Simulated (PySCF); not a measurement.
**C2H6AlNO: core binding energies at several levels of theory**

How much do the core binding energies of C2H6AlNO (`C#[N+][AlH2-][O]C`) depend on the level of theory, and what does each level cost?

Computed with PySCF 2.14.0, with density-fitted response routines of our own, on a single molecule in the gas phase. Atoms count from 0, in the outputs and in this text.

### Step 1. The starting structure

11 atoms, charge 0, multiplicity 1; geometry from: GFN2-xTB. The atoms were then displaced at random by about 0.01 Å, so the start is not that level's minimum.

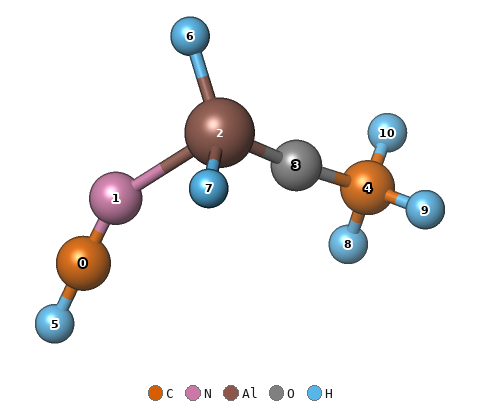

The starting geometry (carbon orange, nitrogen pink, aluminium brown, oxygen grey, hydrogen blue), atoms numbered.

### Step 2. Geometry optimisation at PBE0-D3(BJ)/def2-SVP

What the job is given:

```
{"job": {"xc": "PBE0", "basis": "def2-SVP", "d3": "d3bj", "grid": 1, "shake": 0.01, "kind": "geom"}, "charge": 0, "multiplicity": 1}
C      2.501810     0.995070    -0.207000
N      1.884690     0.117770    -0.591250
Al     0.448780    -1.301440    -0.255640
O     -0.795110    -0.308030     0.048790
C     -1.952730     0.469740     0.285260
H      3.040310     1.856140     0.127100
H      0.451430    -2.113270    -1.552780
H      1.238110    -1.815420     1.003370
H     -1.657290     1.524480     0.473300
H     -2.476560     0.120350     1.198180
H     -2.645330     0.428780    -0.545000
```

The run is started by

```bash
$ OMP_NUM_THREADS=1 python probes_run.py task.json out
```

The driver reads the jobs from task.json and runs them one after another.

Log:

```text
step   0  E = -451.62419500  max force = 0.066687
step   1  E = -451.63360849  max force = 0.011382
step   2  E = -451.63418488  max force = 0.003807
step   3  E = -451.63476968  max force = 0.005787
step   4  E = -451.63524301  max force = 0.007204
step   5  E = -451.63570731  max force = 0.005382
step   6  E = -451.63588653  max force = 0.002041
step   7  E = -451.63598287  max force = 0.001843
step   8  E = -451.63601370  max force = 0.001752
step   9  E = -451.63606175  max force = 0.001380
step  10  E = -451.63613231  max force = 0.001699
step  11  E = -451.63623448  max force = 0.002097
step  12  E = -451.63630006  max force = 0.002347
step  13  E = -451.63648361  max force = 0.003019
step  14  E = -451.63677799  max force = 0.004903
step  15  E = -451.63723785  max force = 0.006146
step  16  E = -451.63777286  max force = 0.004547
step  17  E = -451.63762494  max force = 0.004600
step  18  E = -451.63815394  max force = 0.001570
step  19  E = -451.63826877  max force = 0.000931
step  20  E = -451.63835503  max force = 0.001628
step  21  E = -451.63838905  max force = 0.001588
step  22  E = -451.63844887  max force = 0.001333
step  23  E = -451.63851885  max force = 0.001728
step  24  E = -451.63863570  max force = 0.002494
step  25  E = -451.63871477  max force = 0.001956
step  26  E = -451.63876797  max force = 0.000440
step  27  E = -451.63877563  max force = 0.000211
optimisation converged
```

It took 1.8 min on 1 thread of Arm Neoverse V1, shared host; peak memory 0.43 GiB.

Along the way: (the energy doesn't fall at every step)

| step | energy from step 0 (eV) | largest force component (eV/Å) |
| --- | --- | --- |
| 0 | 0.0000 | 3.4292 |
| 1 | -0.2562 | 0.5853 |
| 2 | -0.2718 | 0.1958 |
| 3 | -0.2878 | 0.2976 |
| 4 | -0.3006 | 0.3704 |
| 5 | -0.3133 | 0.2768 |
| 6 | -0.3181 | 0.1050 |
| 7 | -0.3208 | 0.0948 |
| 8 | -0.3216 | 0.0901 |
| 9 | -0.3229 | 0.0710 |
| 10 | -0.3248 | 0.0874 |
| 11 | -0.3276 | 0.1078 |
| 12 | -0.3294 | 0.1207 |
| 13 | -0.3344 | 0.1552 |
| 14 | -0.3424 | 0.2521 |
| 15 | -0.3549 | 0.3160 |
| 16 | -0.3695 | 0.2338 |
| 17 | -0.3654 | 0.2365 |
| 18 | -0.3798 | 0.0807 |
| 19 | -0.3830 | 0.0479 |
| 20 | -0.3853 | 0.0837 |
| 21 | -0.3862 | 0.0817 |
| 22 | -0.3879 | 0.0685 |
| 23 | -0.3898 | 0.0889 |
| 24 | -0.3930 | 0.1282 |
| 25 | -0.3951 | 0.1006 |
| 26 | -0.3966 | 0.0226 |
| 27 | -0.3968 | 0.0109 |

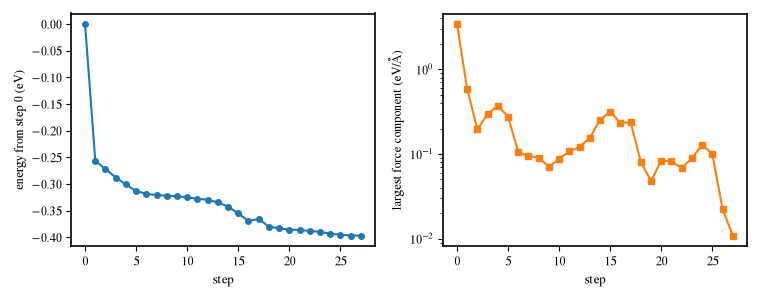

Energy and largest force along the relaxation.

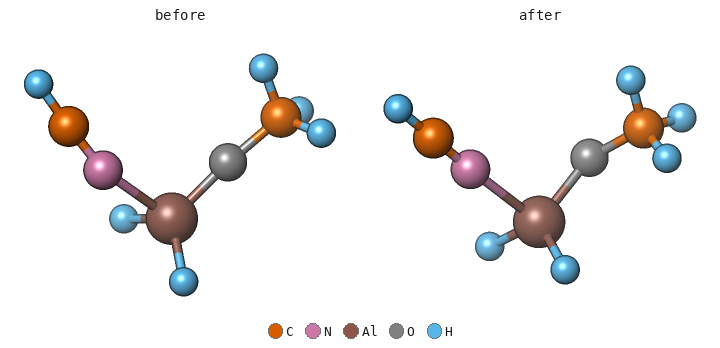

Before and after, at one scale.

Close pairs (by a distance rule), those that changed most:

| bond | before (Å) | after (Å) | change (Å) |
| --- | --- | --- | --- |
| Al2–O3 | 1.621 | 1.724 | +0.103 |
| Al2–H6 | 1.530 | 1.600 | +0.070 |
| N1–Al2 | 2.047 | 2.097 | +0.051 |
| O3–C4 | 1.415 | 1.381 | -0.034 |
| C4–H10 | 1.082 | 1.110 | +0.028 |
| Al2–H7 | 1.572 | 1.592 | +0.019 |
| C0–H5 | 1.069 | 1.081 | +0.012 |
| C0–N1 | 1.139 | 1.148 | +0.008 |

The next job starts from the end point, and lists it.

| at the end point | value |
| --- | --- |
| point group (found at 0.08 Å tolerance) | C1 |
| rotational constants (GHz, main isotopes) | 6.621, 2.228, 1.778 |
| dipole moment (D) | 6.62 |

### Step 3. X-ray photoelectron lines: SCAN, X2C

What the job is given:

```
{"job": {"kind": "xps"}, "charge": 0, "multiplicity": 1}
C      2.568610     1.063289    -0.437787
N      1.805502     0.214552    -0.317057
Al     0.376502    -1.287577    -0.001604
O     -0.829605    -0.350421     0.798343
C     -1.894364     0.411894     0.359691
H      3.288950     1.862277    -0.548681
H      0.114059    -1.672873    -1.532179
H      1.261496    -2.200674     0.955634
H     -1.672038     1.497710     0.407278
H     -2.788335     0.245077     0.990123
H     -2.192247     0.191891    -0.686527
```

Level: delta-SCF UKS SCAN, pcX-2 on the ionised atom, pcseg-1 elsewhere, spin-free X2C.

Log:

```text
ground state, core basis on atom 0 (C), 135 functions
  cycle   1  E = -452.46161275  |g| = 7.73e-01
  cycle   2  E = -446.55060093  |g| = 3.48e+00
  cycle   3  E = -452.46829273  |g| = 7.05e-01
  cycle   4  E = -452.53781303  |g| = 4.92e-01
  cycle   5  E = -452.59103449  |g| = 1.40e-01
  cycle   6  E = -452.59506039  |g| = 2.12e-02
  cycle   7  E = -452.59516594  |g| = 7.91e-03
  cycle   8  E = -452.59518170  |g| = 3.28e-03
  cycle   9  E = -452.59518558  |g| = 5.23e-04
  cycle  10  E = -452.59518414  |g| = 1.25e-04
  E(ground) = -452.63778966 Eh
hole in C 1s of atom 0
  cycle   1  E = -441.22441847  |g| = 1.49e+00
  cycle   2  E = -432.24522010  |g| = 3.19e+00
  cycle   3  E = -441.08042598  |g| = 1.19e+00
  cycle   4  E = -441.49275567  |g| = 7.66e-01
  cycle   5  E = -437.86904393  |g| = 2.08e+00
  cycle   6  E = -441.58533103  |g| = 5.65e-01
  cycle   7  E = -440.78604487  |g| = 1.17e+00
  cycle   8  E = -441.08188811  |g| = 9.73e-01
  cycle   9  E = -441.30262298  |g| = 8.15e-01
  cycle  10  E = -441.34838600  |g| = 7.90e-01
  cycle  11  E = -441.12359164  |g| = 9.08e-01
  cycle  12  E = -441.08543823  |g| = 9.26e-01
  cycle  13  E = -441.12021158  |g| = 8.97e-01
  cycle  14  E = -441.75207372  |g| = 2.54e-01
  cycle  15  E = -441.70753630  |g| = 3.79e-01
  cycle  16  E = -441.77724029  |g| = 1.65e-01
  cycle  17  E = -441.79521116  |g| = 1.01e-01
  cycle  18  E = -441.80128561  |g| = 6.29e-02
  cycle  19  E = -441.79755898  |g| = 8.91e-02
  cycle  20  E = -441.79794851  |g| = 8.54e-02
  cycle  21  E = -441.79947918  |g| = 7.23e-02
  cycle  22  E = -441.80322410  |g| = 2.36e-02
  cycle  23  E = -441.80368925  |g| = 5.44e-03
  cycle  24  E = -441.80365756  |g| = 8.93e-03
  cycle  25  E = -441.80370670  |g| = 4.59e-03
  cycle  26  E = -441.80371834  |g| = 2.31e-03
  cycle  27  E = -441.80372129  |g| = 6.44e-04
  cycle  28  E = -441.80372126  |g| = 1.28e-04
  E(ion) = -441.84486923 Eh   <S^2> = 1.1396   hole on atom = 1.000   binding energy = 293.690 eV
ground state, core basis on atom 1 (N), 135 functions
  cycle   1  E = -452.60692726  |g| = 7.42e-02
  cycle   2  E = -452.60635004  |g| = 5.60e-02
  cycle   3  E = -452.60557108  |g| = 8.17e-02
  cycle   4  E = -452.60702582  |g| = 5.93e-03
  cycle   5  E = -452.60703410  |g| = 1.62e-03
  cycle   6  E = -452.60703520  |g| = 2.82e-04
  E(ground) = -452.64654031 Eh
hole in N 1s of atom 1
  cycle   1  E = -436.92454679  |g| = 1.85e+00
  cycle   2  E = -431.60797643  |g| = 2.87e+00
  cycle   3  E = -436.54287084  |g| = 1.42e+00
  cycle   4  E = -437.48272940  |g| = 5.19e-01
  cycle   5  E = -434.57596783  |g| = 1.80e+00
  cycle   6  E = -437.58449490  |g| = 3.09e-01
  cycle   7  E = -433.78424216  |g| = 1.88e+00
  cycle   8  E = -433.70515622  |g| = 1.88e+00
  cycle   9  E = -433.91651587  |g| = 1.89e+00
  cycle  10  E = -433.91059445  |g| = 1.89e+00
  cycle  11  E = -433.82230170  |g| = 1.89e+00
  cycle  12  E = -433.79418198  |g| = 1.87e+00
  cycle  13  E = -433.86808554  |g| = 1.89e+00
  cycle  14  E = -434.99871755  |g| = 1.91e+00
  cycle  15  E = -437.09642101  |g| = 8.76e-01
  cycle  16  E = -437.60670885  |g| = 2.25e-01
  cycle  17  E = -437.03558102  |g| = 7.27e-01
  cycle  18  E = -437.59787233  |g| = 2.09e-01
  cycle  19  E = -437.56136736  |g| = 3.06e-01
  cycle  20  E = -437.59422495  |g| = 2.28e-01
  cycle  21  E = -437.63409924  |g| = 7.16e-02
  cycle  22  E = -437.63569762  |g| = 5.59e-02
  cycle  23  E = -437.63455334  |g| = 6.87e-02
  cycle  24  E = -437.63335430  |g| = 7.88e-02
  cycle  25  E = -437.63644912  |g| = 5.07e-02
  cycle  26  E = -437.63778387  |g| = 3.47e-02
  cycle  27  E = -437.63787916  |g| = 3.59e-02
  cycle  28  E = -437.63808208  |g| = 3.32e-02
  cycle  29  E = -437.63862188  |g| = 2.36e-02
  cycle  30  E = -437.63894997  |g| = 1.29e-02
  cycle  31  E = -437.63903105  |g| = 1.51e-02
  cycle  32  E = -437.63911374  |g| = 1.22e-02
  cycle  33  E = -437.63916697  |g| = 9.72e-03
  cycle  34  E = -437.63922497  |g| = 6.55e-03
  cycle  35  E = -437.63928294  |g| = 2.70e-03
  cycle  36  E = -437.63929750  |g| = 1.94e-03
  cycle  37  E = -437.63929953  |g| = 2.36e-03
  cycle  38  E = -437.63931863  |g| = 1.10e-03
  cycle  39  E = -437.63931901  |g| = 1.02e-03
  cycle  40  E = -437.63932003  |g| = 5.96e-04
  cycle  41  E = -437.63931954  |g| = 4.93e-04
  E(ion) = -437.67879784 Eh   <S^2> = 1.1780   hole on atom = 1.000   binding energy = 407.293 eV
ground state, core basis on atom 2 (Al), 146 functions
  cycle   1  E = -452.66568736  |g| = 2.43e-01
  cycle   2  E = -452.66582358  |g| = 4.93e-02
  cycle   3  E = -452.66573531  |g| = 4.32e-02
  cycle   4  E = -452.66586359  |g| = 3.01e-02
  cycle   5  E = -452.66605858  |g| = 4.93e-03
  cycle   6  E = -452.66606258  |g| = 7.35e-04
  cycle   7  E = -452.66606244  |g| = 1.74e-04
  E(ground) = -452.66998257 Eh
hole in Al 1s of atom 2
  cycle   1  E = -394.11753913  |g| = 3.97e+00
  cycle   2  E = -394.38966454  |g| = 1.96e+00
  cycle   3  E = -394.62120489  |g| = 1.02e+00
  cycle   4  E = -394.93309042  |g| = 6.30e-01
  cycle   5  E = -395.09072760  |g| = 2.23e-01
  cycle   6  E = -395.10896225  |g| = 8.74e-02
  cycle   7  E = -395.11215497  |g| = 2.25e-02
  cycle   8  E = -395.11237780  |g| = 5.82e-03
  cycle   9  E = -395.11239538  |g| = 1.44e-03
  cycle  10  E = -395.11239582  |g| = 4.16e-04
  E(ion) = -395.11988065 Eh   <S^2> = 0.7519   hole on atom = 1.000   binding energy = 1566.018 eV
hole in Al 2p of atom 2
  cycle   1  E = -449.45581875  |g| = 1.07e+00
  cycle   2  E = -449.44096257  |g| = 9.17e-01
  cycle   3  E = -449.58959774  |g| = 5.53e-01
  cycle   4  E = -449.71707581  |g| = 1.53e-01
  cycle   5  E = -449.72377428  |g| = 9.79e-02
  cycle   6  E = -449.72738233  |g| = 2.98e-02
  cycle   7  E = -449.72778149  |g| = 7.49e-03
  cycle   8  E = -449.72780272  |g| = 2.32e-03
  cycle   9  E = -449.72780479  |g| = 4.75e-04
  E(ion) = -449.73918235 Eh   <S^2> = 0.7516   hole on atom = 1.003   binding energy = 79.751 eV
  2p3/2 = 79.368 eV   2p1/2 = 79.880 eV
ground state, core basis on atom 3 (O), 135 functions
  cycle   1  E = -452.62425306  |g| = 9.84e-02
  cycle   2  E = -452.62345159  |g| = 7.71e-02
  cycle   3  E = -452.62372454  |g| = 6.65e-02
  cycle   4  E = -452.62447466  |g| = 1.48e-02
  cycle   5  E = -452.62452419  |g| = 2.18e-03
  cycle   6  E = -452.62452417  |g| = 3.80e-04
  E(ground) = -452.66194468 Eh
hole in O 1s of atom 3
  cycle   1  E = -432.07852669  |g| = 2.23e+00
  cycle   2  E = -431.67916244  |g| = 2.18e+00
  cycle   3  E = -432.85366465  |g| = 4.12e-01
  cycle   4  E = -432.82774959  |g| = 4.12e-01
  cycle   5  E = -432.90449103  |g| = 7.10e-02
  cycle   6  E = -432.90657165  |g| = 1.33e-02
  cycle   7  E = -432.90664347  |g| = 4.77e-03
  cycle   8  E = -432.90665387  |g| = 1.21e-03
  cycle   9  E = -432.90665585  |g| = 3.08e-04
  E(ion) = -432.94556475 Eh   <S^2> = 0.7617   hole on atom = 1.000   binding energy = 536.510 eV
ground state, core basis on atom 4 (C), 135 functions
  cycle   1  E = -452.59195897  |g| = 8.63e-02
  cycle   2  E = -452.58965318  |g| = 1.28e-01
  cycle   3  E = -452.59267311  |g| = 2.23e-02
  cycle   4  E = -452.59276727  |g| = 4.22e-03
  cycle   5  E = -452.59276967  |g| = 3.28e-03
  cycle   6  E = -452.59277218  |g| = 1.62e-04
  E(ground) = -452.63290062 Eh
hole in C 1s of atom 4
  cycle   1  E = -441.32814708  |g| = 1.50e+00
  cycle   2  E = -439.28736695  |g| = 2.34e+00
  cycle   3  E = -441.68524872  |g| = 6.41e-01
  cycle   4  E = -441.80362671  |g| = 4.48e-01
  cycle   5  E = -441.87350518  |g| = 1.01e-01
  cycle   6  E = -441.87613224  |g| = 5.48e-02
  cycle   7  E = -441.87715639  |g| = 2.72e-02
  cycle   8  E = -441.87750919  |g| = 4.04e-03
  cycle   9  E = -441.87752151  |g| = 1.62e-03
  cycle  10  E = -441.87752615  |g| = 7.81e-04
  cycle  11  E = -441.87752578  |g| = 1.72e-04
  E(ion) = -441.91688273 Eh   <S^2> = 0.7711   hole on atom = 1.000   binding energy = 291.598 eV
```

It took 44 s on 1 thread of Arm Neoverse V1, shared host; peak memory 0.46 GiB.

Binding energies by hole, beside the orbital energy of the ground state; the difference holds orbital relaxation and, for a density functional, its self-interaction error:

| hole | stands for | environment | ΔSCF (eV; 2p as the shell's mean) | −ε (eV) | ⟨S²⟩ |
| --- | --- | --- | --- | --- | --- |
| C1s on C0 | C0 | nitrilium-type carbon | 293.69 (doubtful) | 277.0 | 1.140 |
| N1s on N1 | N1 | donor nitrogen of a Lewis adduct | 407.29 (doubtful) | 388.6 | 1.178 |
| Al1s on Al2 | Al2 | aluminium bonded to N, O, 2 H | 1566.02 | 1517.1 | 0.752 |
| Al2p on Al2 | Al2 | aluminium bonded to N, O, 2 H | 79.54 | 69.6 | 0.752 |
| O1s on O3 | O3 | oxygen bonded to C, Al | 536.51 | 515.1 | 0.762 |
| C1s on C4 | C4 | methyl carbon bonded to O | 291.60 | 274.2 | 0.771 |

Doubtful: the ion did not converge, its hole moved, or its ⟨S²⟩ is well above 0.75.

With the spin-orbit splitting: Al2 2p3/2 79.37, 2p1/2 79.88 eV. The table gives each 2p level as the mean over the whole 2p shell (two parts 2p3/2, one part 2p1/2), which differs a little from the single hole in the log.

### Step 4. Core holes by ΔSCF: B3LYP, X2C

Same as in step 3 but for these lines:

```diff
@@ -1,2 +1,2 @@
-{"job": {"kind": "xps"}, "charge": 0, "multiplicity": 1}
+{"job": {"kind": "xps", "xc": "B3LYP"}, "charge": 0, "multiplicity": 1}
 C      2.568610     1.063289    -0.437787
```

With the program's defaults for keys left out, this is: delta-SCF UKS B3LYP, pcX-2 on the ionised atom, pcseg-1 elsewhere, spin-free X2C.

Log:

```text
ground state, core basis on atom 0 (C), 135 functions
  cycle   1  E = -452.61201258  |g| = 7.85e-01
  cycle   2  E = -451.37227916  |g| = 2.39e+00
  cycle   3  E = -452.72853613  |g| = 2.58e-01
  cycle   4  E = -452.73084987  |g| = 2.62e-01
  cycle   5  E = -452.74397889  |g| = 7.92e-02
  cycle   6  E = -452.74536048  |g| = 8.55e-03
  cycle   7  E = -452.74537693  |g| = 2.76e-03
  cycle   8  E = -452.74537799  |g| = 9.28e-04
  cycle   9  E = -452.74537871  |g| = 1.07e-04
  E(ground) = -452.74527280 Eh
hole in C 1s of atom 0
  cycle   1  E = -441.37404596  |g| = 1.49e+00
  cycle   2  E = -432.54261850  |g| = 3.23e+00
  cycle   3  E = -441.31693714  |g| = 1.12e+00
  cycle   4  E = -441.70367388  |g| = 6.65e-01
  cycle   5  E = -440.51406937  |g| = 1.58e+00
  cycle   6  E = -441.86717778  |g| = 3.66e-01
  cycle   7  E = -441.76955192  |g| = 4.96e-01
  cycle   8  E = -441.89786655  |g| = 2.33e-01
  cycle   9  E = -441.93019983  |g| = 7.30e-02
  cycle  10  E = -441.93466386  |g| = 1.62e-02
  cycle  11  E = -441.93488305  |g| = 4.37e-03
  cycle  12  E = -441.93491585  |g| = 4.04e-03
  cycle  13  E = -441.93494241  |g| = 3.22e-03
  cycle  14  E = -441.93496004  |g| = 9.76e-04
  cycle  15  E = -441.93496757  |g| = 1.15e-03
  cycle  16  E = -441.93497228  |g| = 5.89e-04
  cycle  17  E = -441.93497836  |g| = 6.82e-04
  cycle  18  E = -441.93497962  |g| = 2.92e-04
  E(ion) = -441.93487011 Eh   <S^2> = 1.0868   hole on atom = 1.000   binding energy = 294.166 eV
ground state, core basis on atom 1 (N), 135 functions
  cycle   1  E = -452.75443600  |g| = 5.98e-02
  cycle   2  E = -452.75334382  |g| = 7.90e-02
  cycle   3  E = -452.75433984  |g| = 3.79e-02
  cycle   4  E = -452.75464090  |g| = 2.94e-03
  cycle   5  E = -452.75464266  |g| = 6.71e-04
  cycle   6  E = -452.75464246  |g| = 9.38e-05
  E(ground) = -452.75481920 Eh
hole in N 1s of atom 1
  cycle   1  E = -437.08004917  |g| = 1.86e+00
  cycle   2  E = -431.86452203  |g| = 2.88e+00
  cycle   3  E = -436.81655769  |g| = 1.36e+00
  cycle   4  E = -437.65470307  |g| = 4.63e-01
  cycle   5  E = -437.68037227  |g| = 3.59e-01
  cycle   6  E = -437.75010638  |g| = 1.59e-01
  cycle   7  E = -437.74553910  |g| = 1.91e-01
  cycle   8  E = -437.77275805  |g| = 5.02e-02
  cycle   9  E = -437.77414510  |g| = 4.09e-02
  cycle  10  E = -437.77502079  |g| = 3.18e-02
  cycle  11  E = -437.77514162  |g| = 3.14e-02
  cycle  12  E = -437.77536121  |g| = 3.35e-02
  cycle  13  E = -437.77518113  |g| = 3.68e-02
  cycle  14  E = -437.77611942  |g| = 2.89e-02
  cycle  15  E = -437.77657595  |g| = 1.02e-02
  cycle  16  E = -437.77612141  |g| = 2.34e-02
  cycle  17  E = -437.77652943  |g| = 1.33e-02
  cycle  18  E = -437.77675986  |g| = 1.54e-03
  cycle  19  E = -437.77676289  |g| = 1.38e-03
  cycle  20  E = -437.77676496  |g| = 4.26e-04
  E(ion) = -437.77711519 Eh   <S^2> = 1.0998   hole on atom = 1.000   binding energy = 407.564 eV
ground state, core basis on atom 2 (Al), 146 functions
  cycle   1  E = -452.78860745  |g| = 1.43e-01
  cycle   2  E = -452.78804934  |g| = 7.45e-02
  cycle   3  E = -452.78688465  |g| = 1.01e-01
  cycle   4  E = -452.78901252  |g| = 1.58e-02
  cycle   5  E = -452.78905946  |g| = 3.05e-03
  cycle   6  E = -452.78905992  |g| = 4.17e-04
  E(ground) = -452.78873031 Eh
hole in Al 1s of atom 2
  cycle   1  E = -394.26818264  |g| = 4.02e+00
  cycle   2  E = -394.70057067  |g| = 1.87e+00
  cycle   3  E = -395.02146288  |g| = 7.67e-01
  cycle   4  E = -395.14930516  |g| = 5.55e-01
  cycle   5  E = -395.27216799  |g| = 1.22e-01
  cycle   6  E = -395.27755494  |g| = 4.98e-02
  cycle   7  E = -395.27855835  |g| = 1.03e-02
  cycle   8  E = -395.27860565  |g| = 2.18e-03
  cycle   9  E = -395.27860825  |g| = 4.36e-04
  E(ion) = -395.27830863 Eh   <S^2> = 0.7517   hole on atom = 1.000   binding energy = 1564.938 eV
hole in Al 2p of atom 2
  cycle   1  E = -449.58621156  |g| = 1.08e+00
  cycle   2  E = -449.64570775  |g| = 8.25e-01
  cycle   3  E = -449.78532232  |g| = 4.10e-01
  cycle   4  E = -449.85237161  |g| = 1.09e-01
  cycle   5  E = -449.85619105  |g| = 5.54e-02
  cycle   6  E = -449.85736233  |g| = 1.48e-02
  cycle   7  E = -449.85745919  |g| = 2.21e-03
  cycle   8  E = -449.85746129  |g| = 5.05e-04
  cycle   9  E = -449.85746170  |g| = 1.76e-04
  E(ion) = -449.85717099 Eh   <S^2> = 0.7514   hole on atom = 1.003   binding energy = 79.772 eV
  2p3/2 = 79.521 eV   2p1/2 = 79.961 eV
ground state, core basis on atom 3 (O), 135 functions
  cycle   1  E = -452.77212429  |g| = 6.64e-02
  cycle   2  E = -452.77200922  |g| = 3.40e-02
  cycle   3  E = -452.77188785  |g| = 4.24e-02
  cycle   4  E = -452.77221540  |g| = 8.55e-03
  cycle   5  E = -452.77223038  |g| = 1.65e-03
  cycle   6  E = -452.77223044  |g| = 1.27e-04
  E(ground) = -452.77201753 Eh
hole in O 1s of atom 3
  cycle   1  E = -432.24127233  |g| = 2.24e+00
  cycle   2  E = -431.93227121  |g| = 2.15e+00
  cycle   3  E = -433.03399345  |g| = 3.16e-01
  cycle   4  E = -433.03575441  |g| = 2.54e-01
  cycle   5  E = -433.06294587  |g| = 4.42e-02
  cycle   6  E = -433.06368230  |g| = 9.25e-03
  cycle   7  E = -433.06372200  |g| = 1.87e-03
  cycle   8  E = -433.06372436  |g| = 3.67e-04
  E(ion) = -433.06348190 Eh   <S^2> = 0.7567   hole on atom = 1.000   binding energy = 536.297 eV
ground state, core basis on atom 4 (C), 135 functions
  cycle   1  E = -452.74191928  |g| = 6.04e-02
  cycle   2  E = -452.74127640  |g| = 7.50e-02
  cycle   3  E = -452.74223838  |g| = 1.62e-02
  cycle   4  E = -452.74227921  |g| = 5.42e-03
  cycle   5  E = -452.74228678  |g| = 9.88e-04
  cycle   6  E = -452.74228523  |g| = 4.74e-04
  E(ground) = -452.74210347 Eh
hole in C 1s of atom 4
  cycle   1  E = -441.48113560  |g| = 1.50e+00
  cycle   2  E = -440.57099274  |g| = 1.97e+00
  cycle   3  E = -441.98135683  |g| = 3.02e-01
  cycle   4  E = -442.01779481  |g| = 1.26e-01
  cycle   5  E = -442.02225897  |g| = 6.67e-02
  cycle   6  E = -442.02389940  |g| = 5.74e-03
  cycle   7  E = -442.02391955  |g| = 1.87e-03
  cycle   8  E = -442.02392238  |g| = 1.23e-03
  cycle   9  E = -442.02392362  |g| = 1.18e-03
  cycle  10  E = -442.02392408  |g| = 2.77e-04
  E(ion) = -442.02378157 Eh   <S^2> = 0.7610   hole on atom = 1.000   binding energy = 291.660 eV
```

Run time: 45 s. Hardware: 1 thread of Arm Neoverse V1, shared host; peak memory 0.53 GiB.

The holes in one table. −ε is the ground-state orbital energy:

| hole | stands for | environment | ΔSCF (eV; 2p as the shell's mean) | −ε (eV) | ⟨S²⟩ |
| --- | --- | --- | --- | --- | --- |
| C1s on C0 | C0 | nitrilium-type carbon | 294.17 (doubtful) | 280.5 | 1.087 |
| N1s on N1 | N1 | donor nitrogen of a Lewis adduct | 407.56 (doubtful) | 392.4 | 1.100 |
| Al1s on Al2 | Al2 | aluminium bonded to N, O, 2 H | 1564.94 | 1526.2 | 0.752 |
| Al2p on Al2 | Al2 | aluminium bonded to N, O, 2 H | 79.67 | 71.8 | 0.751 |
| O1s on O3 | O3 | oxygen bonded to C, Al | 536.30 | 519.3 | 0.757 |
| C1s on C4 | C4 | methyl carbon bonded to O | 291.66 | 277.5 | 0.761 |

Doubtful: the ion did not converge, its hole moved, or its ⟨S²⟩ is well above 0.75.

With the spin-orbit splitting: Al2 2p3/2 79.52, 2p1/2 79.96 eV. The table gives each 2p level as the mean over the whole 2p shell (two parts 2p3/2, one part 2p1/2), which differs a little from the single hole in the log.

(Continued in part 2 of 4.)
